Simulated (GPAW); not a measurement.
## 1T-GeCl2 monolayer: dipole along the normal against field, fitted and tested on a withheld row

System: 1T-GeCl2 monolayer, 2 Cl and 1 Ge in the cell. Cell as run: a = 3.929, b = 3.929, c = 18.941 Å, angles 90.0, 90.0, 120.0°, 3 atoms. From the study “1T-GeCl2 monolayer in an electric field”.

Method: GPAW, PAW setups; layer in a repeated cell with vacuum, relaxation of atoms and in-plane cell; induced dipole against applied field (GPAW 26.7.0). Settings shared by all rows: cutoff 400 eV. The levels nearest the Fermi level on the mesh lie 2.62 eV apart, so the slab is gapped there: the smearing puts the Fermi level inside the gap, and from either face the ionisation energy is the work function plus 1.7 eV. Both are Kohn-Sham levels on the mesh, and semilocal gaps are too small, so the affinity tends to come out too large and the ionisation energy too small. The layer's cell and atoms come from the relaxation; spin-orbit coupling and temperature are left out.

Results; the value marked ? is withheld:

```tsv
field (V/Å)	dipole along the normal (e·Å)
-0.2	-0.0620
-0.1	-0.0310
-0.05	-0.0155
0	0.0002
0.05	?
0.1	0.0310
0.2	0.0620
0.3	0.0930
```

Q: Fit the rows given and predict the dipole along the normal at field = 0.05 V/Å.

**Law.** In a weak field the induced dipole is proportional to the field, so the points should lie on a straight line whose intercept is the permanent dipole. In symbols, p = c0 + c1 F, with dipole along the normal in e·Å.

**Fit.** Least squares on 7 rows: the means are 0.0357143 for F and 0.0111 for the value; the sums about the means are Sxx = 0.183571 and Sxy = 0.0569. So c1 = Sxy/Sxx = 0.309961 and c0 = 0.0111 − c1 × 0.0357143 = 2.9961e-5.

```tsv
field (V/Å)	computed	fit	computed − fit
-0.2	-0.0620	-0.06196	-0.00004
-0.1	-0.0310	-0.03097	-0.00003
-0.05	-0.0155	-0.01547	-0.00003
0	0.0002	0.00003	0.00017
0.1	0.0310	0.03103	-0.00003
0.2	0.0620	0.06202	-0.00002
0.3	0.0930	0.09302	-0.00002
```

The slope, 0.31 e Å²/V, is the response of the cell; times 14.40 eV Å it is a polarisability volume α of 4.46 Å³. Over the cell's area of 13.37 Å², 4πα/A = 4.19 Å, which in a slab model is d (1 − 1/ε).

**Prediction.** At field = 0.05 V/Å the law predicts 0.01553 e·Å. The computed value is 0.0155 e·Å, within one unit of its last digit of the prediction. The row lies between fitted rows, so this is an interpolation. The miss is of the size of the rounding of the printed values.

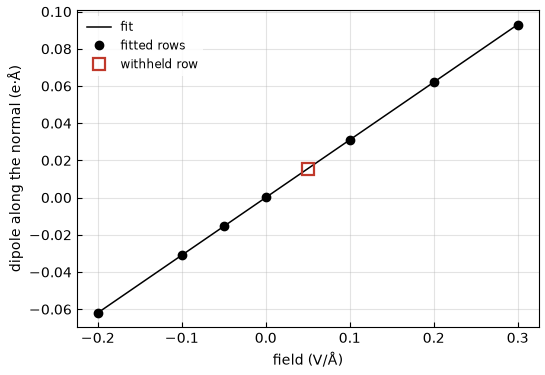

The rows, the fitted law and the withheld row.

Measured cost of this study's runs, whether or not they are used above (GPAW, whole script, PBE, GeCl2, 3 atoms, k-mesh 12×12, cutoff 400 eV): 8 runs, 15 to 47 s each, on 1 thread of Intel Xeon Platinum 8488C (Sapphire Rapids), shared host.

[Logs are printed without paths, hosts, clocks, repeated set-up lines and the standing remarks that a program may print on its own settings, such as how far it seeks lower states.]

[Hosts, paths, dates, database ids (printed as entryN), source tags and the programs' standing remarks are cut or masked in the printed files.]
